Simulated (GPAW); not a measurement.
# Eigenchannels: B chain with one C atom in line

The transmission of a B chain with one C atom in line is taken apart here into eigenchannels, independent ways through the junction (PBE in GPAW, DZP basis). They are numbered by size at each energy, so that one number can stand for different waves at different energies. The atoms stand where they were built, without relaxation. Both spins are treated alike.

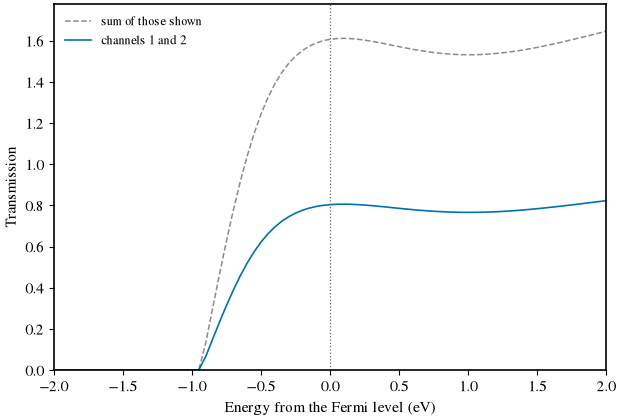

At the Fermi level channel 1, channel 2 and channel 3 pass 0.80, 0.80 and 0.00 of an electron wave for each spin. In this window channel 2 passes more than a tenth only from −0.85 eV on. The leads are straight, evenly spaced chains, which a free chain of such atoms needn't be.

Values given without a source come from calculations.

Measured cost: 49 s on 1 thread of Arm Neoverse N1, shared host (GPAW, transmission, PBE, LCAO, B12C, 13 atoms, k-mesh 1×1×4, basis dzp, transverse mesh 1×1).
